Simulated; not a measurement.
**NdNb: one candidate of a structure search**

Aim: relax a trial structure of NdNb and see where it ends.

Computed with an electronic-structure code (DFT PBE, scalar-relativistic, plane waves, PAW; 4f electrons in the core of a trivalent norm-conserving potential, unless a step's input says otherwise).

### 1 Starting point

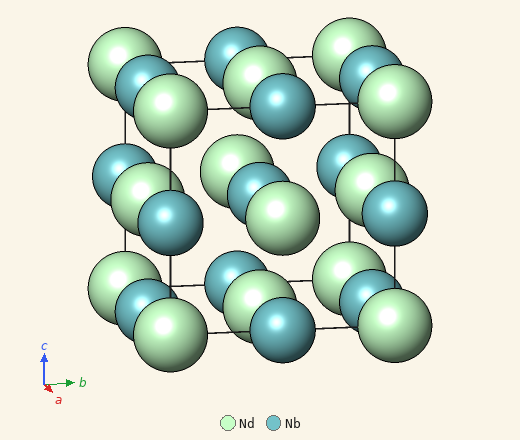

Start, viewed slightly off an axis; neodymium light green, niobium teal. Atoms on the faces are drawn again on the opposite ones. The cell drawn here is the conventional one.

Structure file:

```xyz
2
Lattice="0.0000 2.9074 2.9074 2.9074 0.0000 2.9074 2.9074 2.9074 0.0000" Properties=species:S:1:pos:R:3 pbc="T T T"
Nd    0.0000    0.0000    0.0000
Nb    2.9074    2.9074    2.9074
```

A structure generator made this guess: species swapped into a database cell of PrBi (Fm-3m, No. 225), with Nd on the Pr sites and Nb on the Bi sites. Its size is a rough estimate.

### 2 Probe: one point on a coarse mesh

input.yaml reads:

```yaml
crystal:
  lattice:
    - [0.0, 2.9074116, 2.9074116]
    - [2.9074116, 0.0, 2.9074116]
    - [2.9074116, 2.9074116, 0.0]
  atoms:
    - { symbol: Nd, position: [0.0, 0.0, 0.0] }
    - { symbol: Nb, position: [0.5, 0.5, 0.5] }
basis:
  ecutwfc: 660
kpoints:
  mp_grid: { grid: [6, 6, 6] }
hamiltonian:
  xc: pbe
  pseudopotentials:
    kind: paw
    paw: { Nd: "pseudopotentials/pbe/nc/lanthanide_3plus/Nd.nc.paw" }
scf:
  occupations: { method: gaussian, width: 0.1 }
  lower_state_search: "off"
output:
  forces: true
  stress: true
  eigenvalues: true
```

On the command line:

```sh
$ dft run input.yaml --threads 1 --pin off --max-ram 2560MiB --backend cpu --events-out ev --progress --plain --runs-dir out
```

Log, shortened:

```text
[...]
SCF converged after 8 iterations
Free energy (F): -5589.518200 eV
[...]
E sigma→0 (E₀):  -5589.512126 eV
Entropy (-TS):   -0.012149 eV (-6.074 meV/atom)
Fermi energy:    13.966164 eV
[...]
--- Forces (eV/Å), atoms counted from 1 ---
  atom   1  Nd    -0.00000000     0.00000000     0.00000000
  atom   2  Nb     0.00000000    -0.00000000     0.00000000
[...]
--- Stress (GPa, compression-positive) ---
        5.119597       0.000000       0.000000
        0.000000       5.119597      -0.000000
        0.000000      -0.000000       5.119597
  P = ⅓ Tr σ = 5.1196 GPa (51.196 kbar)
--- Band table (eV; the first three rows and the last of 16) ---
  k-point 0: bands = ["-40.6632", "-22.8401", "-16.8123", "-16.8123", "-16.8123", "-3.9345", "-3.9345", "-3.9345", "9.7026", "11.9988", "11.9988", "12.1278", "12.1278", "12.1278", "20.2591", "20.2591"]
[...]
```

Run time: 5.2 s. Hardware: 1 thread of AMD EPYC (Zen 3), shared host; peak memory 0.33 GiB.

Read-out: pressure 5.1 GPa, largest force 0.00 eV/Å, gap on this mesh none (metal). A guess like this is first relaxed loosely on the coarse mesh.

### 3 A loose first relaxation

Changes to input.yaml since step 2:

```diff
@@ -24 +24,6 @@
   eigenvalues: true
+relax:
+  adjacent_minimum: "off"
+  f_tol: 0.04
+  max_steps: 70
+  cell: { stress_tol: 0.4 }
```

On the command line:

```sh
$ dft run input.yaml --threads 1 --pin off --max-ram 2560MiB --backend cpu --events-out ev --progress --plain --runs-dir out
```

Log:

```text
Warning: RAYON_NUM_THREADS=1 ignored (pool sized by the plan → 1); use --threads N
Nd: read from a norm-conserving record beside PAW files; such a site has no one-centre terms, and under a hybrid no exact exchange with its core (scaled_semilocal), whatever hamiltonian.pseudopotentials.frozen_core_exchange says
Engine: dft, x86_64-unknown-linux-gnu
Pseudopotentials: kind: paw
Pseudopotential: Nd, nc, valence charge 11, recommended cutoff 653.07327 eV (normal), <dir>
Pseudopotential: Nb, paw, valence charge 13, recommended cutoff 420 eV (normal), Nb.paw
Functional definition: PBE
  parameter kappa = 0.804
  parameter beta = 0.06672455060314922
  exchange = pbe_x(kappa = kappa, mu = beta*pi^2/3)
  correlation = pbe_c(beta = beta)
Crystal: 2 atoms, lattice volume = 49.153 Å³
Basis set: ecut = 660 eV, 1917 PW (Γ), exchange–correlation on 72×72×72 points (8 copies of the dense FFT grid, shifted against one another)
Bands: 16, of which v1, the nominal top of the filled ones, is band 12 counted from 1 (11 counted from 0)
Symmetry: 48 space group operations
Space group: Fm-3m (ITA 225), of the structure as read, at distance tolerance 3.7e-5 Å
k-points: 16 of 216
Non-local potential: Nd, projectors of the file, l = 0: 2, l = 1: 2, l = 2: 2, l = 3: 1
Non-local potential: Nb, projectors of the file, l = 0: 3, l = 1: 2, l = 2: 2, l = 3: 1
PAW form: soft (Blöchl's): semilocal exchange-correlation on the pseudo side does not see the compensation charge
PAW one-centre angular grid: Nb, 590 points (default); XC on 64 Gauss nodes
Initial density: superposition of atomic densities (chi_scale 0.1, normalization cell, long waves kept (reshape's long-wave potential 0.00 eV rms))
Initial wavefunctions: pseudopotential atomic-orbital guess
Functional: x = pbe(κ = 0.804, μ = 0.2195149727645171), c = pbe(β = 0.06672455060314922)
SCF iter   1: F=—  HF=-5591.366422 eV  |F-HF|=—  |Δ(HF+E_count)|=         —  Δρ=9.20e-2  dr2=8.62e0  ethr=3.10e-3  ⟨swp⟩=5.0  Hψ=1125  notcnv=0
preconditioner: auto → Kerker (q_TF=auto, 2.421 Å⁻¹)  [metal: Δε(μ)=0.095 eV  Ē_g=11.157 eV  σ=0.100 eV  W_gap=0.44  n_scr=14 (ndim 8)  ℏωp=19.8 eV  f_vac=0.000  D(μ)=3.50/eV (n_scr^D=50)]
SCF iter   2: F=—  HF=-5589.540586 eV  |F-HF|=—  |Δ(HF+E_count)|=    1.83e0  Δρ=1.92e-2  dr2=2.68e-1  ethr=3.10e-3  ⟨swp⟩=3.0  Hψ=664  notcnv=0  defer=3
preconditioner: auto → none  [insulator: Δε(μ)=0.124 eV  Ē_g=10.453 eV  σ=0.100 eV  W_gap=0.60  n_scr=14 (ndim 8)  ℏωp=19.8 eV  f_vac=0.000  D(μ)=2.50/eV (n_scr^D=14)  ε∞_Penn≈4.6]
SCF iter   3: F=—  HF=-5589.511372 eV  |F-HF|=—  |Δ(HF+E_count)|=   2.92e-2  Δρ=5.21e-3  dr2=6.43e-3  ethr=1.12e-3  ⟨swp⟩=2.1  Hψ=368  notcnv=0  defer=3
SCF iter   4: F=—  HF=-5589.518545 eV  |F-HF|=—  |Δ(HF+E_count)|=   7.17e-3  Δρ=1.01e-3  dr2=7.69e-4  ethr=2.68e-5  ⟨swp⟩=2.1  Hψ=407  notcnv=0  defer=3
SCF iter   5: F=—  HF=-5589.518217 eV  |F-HF|=—  |Δ(HF+E_count)|=   3.27e-4  Δρ=3.28e-4  dr2=6.46e-5  ethr=3.20e-6  ⟨swp⟩=2.0  Hψ=432  notcnv=0  defer=3
SCF iter   6: F=—  HF=-5589.518203 eV  |F-HF|=—  |Δ(HF+E_count)|=   1.49e-5  Δρ=1.02e-4  dr2=7.21e-6  ethr=2.69e-7  ⟨swp⟩=2.0  Hψ=453  notcnv=0  defer=3
SCF iter   7: F=—  HF=-5589.518200 eV  |F-HF|=—  |Δ(HF+E_count)|=   2.15e-6  Δρ=1.64e-5  dr2=1.63e-7  ethr=3.01e-8  ⟨swp⟩=3.0  Hψ=452  notcnv=0  defer=3
SCF iter   8: F=-5589.518200 eV  HF=-5589.518200 eV  |F-HF|=4.32e-10  |Δ(HF+E_count)|=   5.61e-8  Δρ=1.08e-6  dr2=6.35e-10  ethr=4.17e-10  ⟨swp⟩=5.4  Hψ=1002  notcnv=0
the search or the solves at the SCF's close seem to have found levels that the self-consistency loop had missed (the run counts 2). By its estimate they hold under 1e-12 electrons; where the run keeps them, the occupations were computed again with them
SCF 1 converged in 8 iterations: F = -5589.518200 eV  dr2 = 6.35e-10
relax step   1: F+E_penalty+E_count = -5589.51820031 eV  Δ(F+E_penalty+E_count) = +0.000e0 eV  max|allowed force component| = 2.012e-29 eV/Å  Δτ_max = 0.0000 Å  P = +5.120 GPa  Ω = 49.153 Å³  (8 SCF iters, dr2 threshold 1.00e-7 eV, accepted)
Crystal: 2 atoms, lattice volume = 56.237 Å³
Basis set: ecut = 660 eV, 2109 PW (Γ), exchange–correlation on 72×72×72 points (8 copies of the dense FFT grid, shifted against one another)
Initial density: handed on by an earlier stage of this run
Initial wavefunctions: those handed on with the density
iter 1 solved again at ethr=3.31e-4 eV; its pass at ethr=3.10e-3 eV (dr2=7.94e-2 eV) is discarded
SCF iter   1: F=—  HF=-5589.586418 eV  |F-HF|=—  |Δ(HF+E_count)|=         —  Δρ=8.94e-3  dr2=7.92e-2  ethr=3.31e-4  ⟨swp⟩=1.2  Hψ=1744  notcnv=0
preconditioner: auto → Kerker (q_TF=auto, 2.367 Å⁻¹)  [metal: Δε(μ)=0.017 eV  Ē_g=9.991 eV  σ=0.100 eV  W_gap=0.10  n_scr=14 (ndim 8)  ℏωp=18.5 eV  f_vac=0.000  D(μ)=6.12/eV (n_scr^D=64)]
SCF iter   2: F=—  HF=-5589.572294 eV  |F-HF|=—  |Δ(HF+E_count)|=   1.41e-2  Δρ=3.58e-3  dr2=4.77e-3  ethr=3.30e-4  ⟨swp⟩=2.0  Hψ=342  notcnv=0
SCF iter   3: F=—  HF=-5589.571979 eV  |F-HF|=—  |Δ(HF+E_count)|=   3.15e-4  Δρ=1.69e-3  dr2=1.06e-3  ethr=1.99e-5  ⟨swp⟩=1.6  Hψ=265  notcnv=0
SCF iter   4: F=—  HF=-5589.571939 eV  |F-HF|=—  |Δ(HF+E_count)|=   4.01e-5  Δρ=1.93e-4  dr2=2.44e-5  ethr=4.42e-6  ⟨swp⟩=2.6  Hψ=419  notcnv=0
SCF iter   5: F=—  HF=-5589.571945 eV  |F-HF|=—  |Δ(HF+E_count)|=   5.68e-6  Δρ=4.19e-5  dr2=9.08e-7  ethr=1.02e-7  ⟨swp⟩=2.1  Hψ=335  notcnv=0
SCF iter   6: F=-5589.571945 eV  HF=-5589.571945 eV  |F-HF|=4.65e-8  |Δ(HF+E_count)|=   3.54e-8  Δρ=1.17e-5  dr2=9.00e-8  ethr=8.33e-10  ⟨swp⟩=6.1  Hψ=1269  notcnv=0
SCF 2 converged in 6 iterations: F = -5589.571945 eV  dr2 = 9.00e-8
relax step   2: F+E_penalty+E_count = -5589.57194493 eV  Δ(F+E_penalty+E_count) = -5.374e-2 eV  max|allowed force component| = 5.851e-29 eV/Å  Δτ_max = 0.0000 Å  P = -1.743 GPa  Ω = 56.237 Å³  energy of the carried Pulay correction = -1.120e-4 eV  (6 SCF iters, dr2 threshold 2.00e-7 eV, accepted)
Crystal: 2 atoms, lattice volume = 54.252 Å³
Basis set: ecut = 660 eV, 2085 PW (Γ), exchange–correlation on 72×72×72 points (8 copies of the dense FFT grid, shifted against one another)
iter 1 solved again at ethr=2.62e-5 eV; its pass at ethr=3.10e-3 eV (dr2=6.29e-3 eV) is discarded
SCF iter   1: F=—  HF=-5589.585555 eV  |F-HF|=—  |Δ(HF+E_count)|=         —  Δρ=2.62e-3  dr2=6.14e-3  ethr=2.62e-5  ⟨swp⟩=1.7  Hψ=1530  notcnv=0
preconditioner: auto → Kerker (q_TF=auto, 2.382 Å⁻¹)  [metal: Δε(μ)=0.044 eV  Ē_g=10.170 eV  σ=0.100 eV  W_gap=0.24  n_scr=14 (ndim 8)  ℏωp=18.9 eV  f_vac=0.000  D(μ)=5.64/eV (n_scr^D=64)]
SCF iter   2: F=—  HF=-5589.584446 eV  |F-HF|=—  |Δ(HF+E_count)|=   1.11e-3  Δρ=1.01e-3  dr2=3.31e-4  ethr=2.56e-5  ⟨swp⟩=2.0  Hψ=313  notcnv=0
SCF iter   3: F=—  HF=-5589.584425 eV  |F-HF|=—  |Δ(HF+E_count)|=   2.09e-5  Δρ=4.85e-4  dr2=7.03e-5  ethr=1.38e-6  ⟨swp⟩=1.6  Hψ=282  notcnv=0
SCF iter   4: F=—  HF=-5589.584420 eV  |F-HF|=—  |Δ(HF+E_count)|=   5.50e-6  Δρ=6.12e-5  dr2=2.07e-6  ethr=2.93e-7  ⟨swp⟩=2.4  Hψ=396  notcnv=0
SCF iter   5: F=-5589.584420 eV  HF=-5589.584420 eV  |F-HF|=2.07e-8  |Δ(HF+E_count)|=   2.74e-7  Δρ=1.61e-5  dr2=9.05e-8  ethr=8.33e-10  ⟨swp⟩=6.8  Hψ=1333  notcnv=0
SCF 3 converged in 5 iterations: F = -5589.584420 eV  dr2 = 9.05e-8
relax step   3: F+E_penalty+E_count = -5589.58442027 eV  Δ(F+E_penalty+E_count) = -1.248e-2 eV  max|allowed force component| = 2.294e-29 eV/Å  Δτ_max = 0.0000 Å  P = -0.257 GPa  Ω = 54.252 Å³  energy of the carried Pulay correction = -8.217e-5 eV  (5 SCF iters, dr2 threshold 2.00e-7 eV, accepted)
Initial wavefunctions: pseudopotential atomic-orbital guess (no wavefunctions were taken with the density)
iter 1 solved again at ethr=1.85e-8 eV; its pass at ethr=3.10e-3 eV (dr2=4.45e-6 eV) is discarded
SCF iter   1: F=—  HF=-5589.584514 eV  |F-HF|=—  |Δ(HF+E_count)|=         —  Δρ=3.45e-5  dr2=1.10e-7  ethr=1.85e-8  ⟨swp⟩=4.4  Hψ=2113  notcnv=0
preconditioner: auto → Kerker (q_TF=auto, 2.382 Å⁻¹)  [metal: Δε(μ)=0.045 eV  Ē_g=10.155 eV  σ=0.100 eV  W_gap=0.24  n_scr=14 (ndim 8)  ℏωp=18.9 eV  f_vac=0.000  D(μ)=5.66/eV (n_scr^D=64)]
SCF iter   2: F=—  HF=-5589.584514 eV  |F-HF|=—  |Δ(HF+E_count)|=   2.20e-7  Δρ=1.87e-5  dr2=4.63e-8  ethr=4.59e-10  ⟨swp⟩=1.7  Hψ=327  notcnv=0
SCF iter   3: F=—  HF=-5589.584515 eV  |F-HF|=—  |Δ(HF+E_count)|=   4.03e-7  Δρ=3.25e-6  dr2=5.97e-9  ethr=1.93e-10  ⟨swp⟩=2.1  Hψ=315  notcnv=0
SCF iter   4: F=-5589.584515 eV  HF=-5589.584515 eV  |F-HF|=4.47e-9  |Δ(HF+E_count)|=   4.36e-9  Δρ=1.71e-6  dr2=1.94e-10  ethr=5.33e-12  ⟨swp⟩=3.4  Hψ=1092  notcnv=0
SCF 4 converged in 4 iterations: F = -5589.584515 eV  dr2 = 1.94e-10
relax step   4: F+E_penalty+E_count = -5589.58451461 eV  Δ(F+E_penalty+E_count) = -9.433e-5 eV  max|allowed force component| = 2.353e-29 eV/Å  Δτ_max = 0.0000 Å  P = -0.253 GPa  Ω = 54.252 Å³  stress off target by 2.53e-1 GPa  SCF on the basis re-selected at this cell (its energy is not comparable with the rows above)  (4 SCF iters)
basis re-selected at this cell: Δ(F+E_penalty+E_count) = -9.433e-5 eV, ΔP = +0.003 GPa vs the last step (what re-selecting the basis moved, of the pressure what is left beyond the Pulay correction that the steps carried, after the strain that the cell walked since its last selection, with what the two solves' SCF thresholds leave and, on support functions, any second-order correction that the steps lacked; it is no measure of the basis error at this ecutwfc). This SCF's stress stands 2.53e-1 GPa from its target on what of the cell is left free (relax.cell.stress_tol is 4.00e-1 GPa) and its largest allowed force component is 2.35e-29 eV/Å (relax.f_tol is 4.00e-2 eV/Å): within both
SCF converged after 4 iterations
Free energy (F): -5589.584515 eV
Harris-Foulkes:  -5589.584515 eV  (|F-HF|=4.47e-9)
Internal energy: -5589.556237 eV  (E = F + TS)
E sigma→0 (E₀):  -5589.570376 eV
Entropy (-TS):   -0.028277 eV (-14.139 meV/atom)
Fermi energy:    12.418139 eV
--- Per-component energies (eV) ---
  E_band       = -189.095436
  E_kinetic    = 636.600495
  E_local      = -1363.776514  (includes V_loc(G=0)·N_el)
  E_nonlocal   = 176.176398
  E_hartree    = 430.881930
  E_xc         = -428.685813
  E_vxc        = -391.130348  (∫ρ·V_xc dr)
  E_paw        = -3074.328944  (= ΣΔE_a)
  E_vpaw       = -108.729031  (= ΣTr[D̂ρ^β])
  E_aug_tail   = 0.000002  (compensation charges beyond the density's cutoff)
  E_ewald      = -1966.423791
  E_smearing   = -0.028277  (= −TS)
  E_closure    = 0.000000  (closes the sum)
  Σ components = -5589.584515   (vs F -5589.584515, Δ=0.00e0)
--- Forces (eV/Å), atoms counted from 1 ---
  atom   1  Nd    -0.00000000    -0.00000000    -0.00000000
  atom   2  Nb     0.00000000    -0.00000000    -0.00000000
  max |Σ_I F_I| component: 4.55e-29 eV/Å
--- Stress (GPa, compression-positive) ---
       -0.253325      -0.000000      -0.000000
       -0.000000      -0.253325      -0.000000
       -0.000000      -0.000000      -0.253325
  P = ⅓ Tr σ = -0.2533 GPa (-2.533 kbar)
--- Band table (eV; the first three rows and the last of 16) ---
  k-point 0: bands = ["-42.3089", "-24.5132", "-18.4252", "-18.4252", "-18.4252", "-5.6153", "-5.6153", "-5.6153", "8.2132", "10.7306", "10.7306", "10.8993", "10.8993", "10.8993", "18.1197", "18.1197"]
  k-point 1: bands = ["-42.3084", "-24.5136", "-18.4257", "-18.4257", "-18.4223", "-5.7081", "-5.6464", "-5.6464", "8.7691", "10.9048", "11.0966", "11.0966", "11.2362", "11.2362", "17.0572", "17.5086"]
  k-point 2: bands = ["-42.3073", "-24.5146", "-18.4266", "-18.4266", "-18.4164", "-5.8860", "-5.7077", "-5.7077", "10.1190", "11.0866", "12.1147", "12.1147", "12.1303", "12.1303", "15.4019", "15.6558"]
  k-point 15: bands = ["-42.3062", "-24.4965", "-18.4605", "-18.4486", "-18.4265", "-5.8121", "-5.7739", "-5.7416", "10.2170", "11.2116", "11.8646", "11.9316", "12.4369", "13.7328", "15.1027", "15.6498"]
--- Relaxed structure (3 steps of the walk, 3 accepted, 1 SCFs on fresh bases) ---
  F+E_penalty+E_count = -5589.58451461 eV   max|allowed force component| = 2.353e-29 eV/Å   (the final SCF, on the basis selected at the relaxed cell)
  cell:  # Å, volume = 54.2522 Å³
    - [3.503068272615718e-34, 3.0046623434121207, 3.0046623434121207]
    - [3.0046623434121207, -7.770442350165774e-34, 3.0046623434121207]
    - [3.0046623434121207, 3.0046623434121207, -7.006136545231437e-35]
  atoms:
    - { symbol: Nd, position: [3.1740997101575304e-35, -6.900216761337755e-36, -2.898091039711451e-35] }
    - { symbol: Nb, position: [0.5, 0.5, 0.5] }
```

Run time: 17 s. Hardware: 1 thread of AMD EPYC (Zen 3), shared host; peak memory 0.35 GiB.

Relaxation path:

| step | E - E(step 1) (eV/cell) | largest force component (eV/Å) | pressure (GPa) | volume (Å³) |
| --- | --- | --- | --- | --- |
| 1 | 0.0000 | 0.0000 | 5.12 | 49.15 |
| 2 | -0.0537 | 0.0000 | -1.74 | 56.24 |
| 3 | -0.0662 | 0.0000 | -0.26 | 54.25 |
| 4 | -0.0663 | 0.0000 | -0.25 | 54.25 |

Step 1 is the start. Step 4 repeats the geometry before it on a plane-wave basis chosen anew for that cell, so its energy need not be comparable with the rows above.

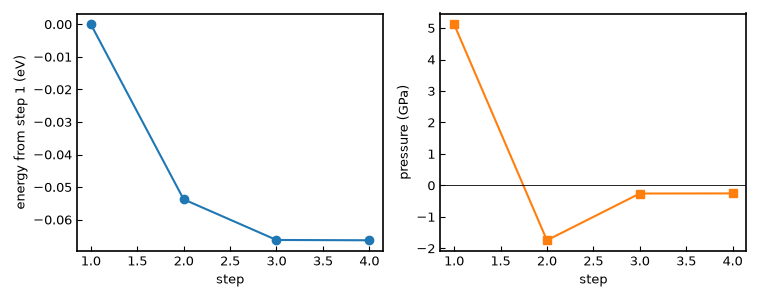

Energy and pressure along the relaxation.

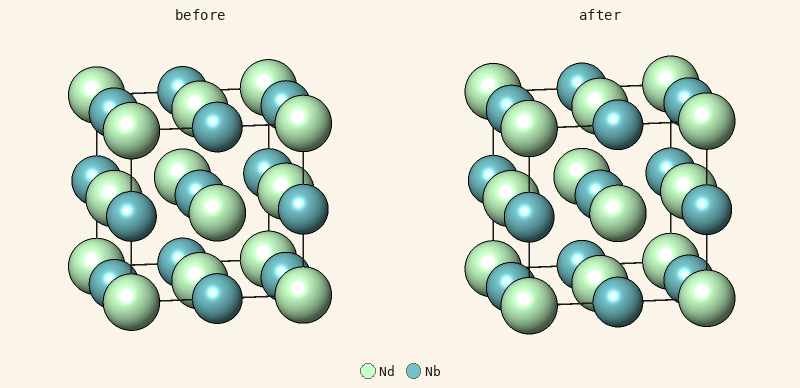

The structure before (left) and after (right) the relaxation, drawn at the same scale.

Lengths and angles in the start's conventional setting:

|  | before | after | change |
| --- | --- | --- | --- |
| a (Å) | 5.815 | 6.009 | +3.3 % |
| b (Å) | 5.815 | 6.009 | +3.3 % |
| c (Å) | 5.815 | 6.009 | +3.3 % |
| volume (Å³/atom) | 24.58 | 27.13 | +10.4 % |
| shortest distance (Å) | 2.907 | 3.005 | +3.3 % |
| space group (0.01 Å) | Fm-3m | Fm-3m | same |

The run keeps the 48 symmetry operations of the start, so it could not have lowered the symmetry.

### 4 Spin check on a coarse mesh

input.yaml reads:

```yaml
crystal:
  lattice:
    - [0.0, 3.0046623434, 3.0046623434]
    - [3.0046623434, 0.0, 3.0046623434]
    - [3.0046623434, 3.0046623434, 0.0]
  atoms:
    - { symbol: Nd, position: [0.0, 0.0, 0.0] }
    - { symbol: Nb, position: [0.5, 0.5, 0.5], spin: 1.0 }
basis:
  ecutwfc: 660
kpoints:
  mp_grid: { grid: [6, 6, 6] }
hamiltonian:
  xc: pbe
  pseudopotentials:
    kind: paw
    paw: { Nd: "pseudopotentials/pbe/nc/lanthanide_3plus/Nd.nc.paw" }
scf:
  occupations: { method: gaussian, width: 0.1 }
  lower_state_search: "off"
output:
  forces: true
  stress: true
  eigenvalues: true
  populations: true
magnetization:
  spin_polarized: true
```

On the command line:

```sh
$ dft run input.yaml --threads 1 --pin off --max-ram 2560MiB --backend cpu --events-out ev --progress --plain --runs-dir out
```

Log, shortened:

```text
[...]
SCF converged after 15 iterations
Magnetization: 0.6567 μB (12.3284 up, 11.6716 down)
Absolute magnetization: 0.6600 μB (∫|ρ↑−ρ↓|, with the PAW one-centre terms)
Spin contamination: 0.0026 ħ² per cell (⟨S²⟩ above its minimum at these occupations)
Per-site moments (μB) at R_I (Å): [(0.058081352232608345, 1.2394232166525), (0.413649496420367, 1.2394232166525)]
Free energy (F): -5589.588037 eV
[...]
E sigma→0 (E₀):  -5589.579119 eV
Entropy (-TS):   -0.017837 eV (-8.918 meV/atom)
Fermi energy:    12.421443 eV
[...]
--- Forces (eV/Å), atoms counted from 1 ---
  atom   1  Nd    -0.00000000     0.00000000    -0.00000000
  atom   2  Nb     0.00000000    -0.00000000    -0.00000000
[...]
--- Stress (GPa, compression-positive) ---
        0.079624       0.000000       0.000000
        0.000000       0.079624       0.000000
        0.000000      -0.000000       0.079624
  P = ⅓ Tr σ = 0.0796 GPa (0.796 kbar)
--- Band table (eV; the first three rows and the last of 32) ---
  k-point 0 ↑: bands = ["-42.4181", "-24.5187", "-18.5536", "-18.5536", "-18.5536", "-5.6273", "-5.6273", "-5.6273", "8.1304", "10.5934", "10.5934", "10.7934", "10.7934", "10.7934", "18.0505", "18.0505", "18.0505"]
[...]
--- Löwdin populations: 2 sites ---
  site symbol       q [e]    m [muB]
     0     Nd     11.1204     0.1127
     1     Nb     12.8432     0.5429
  spilling = 0.001516 (of n_electrons = 24.000000)
```

Run time: 17 s. Hardware: 1 thread of AMD EPYC (Zen 3), shared host; peak memory 0.38 GiB.

By site:

| atom | moment in the atom's sphere (μB) | Löwdin electrons |
| --- | --- | --- |
| Nd1 | 0.06 | 11.12 |
| Nb2 | 0.41 | 12.84 |

The same cell is solved with trial moments on Nb. The largest site moment that stays is 0.41 μB and the cell's total 0.66 μB. The workflow keeps spin only above 0.25 μB on a site, so spin is kept from here on.

(Part 1 of 2 ends here.)
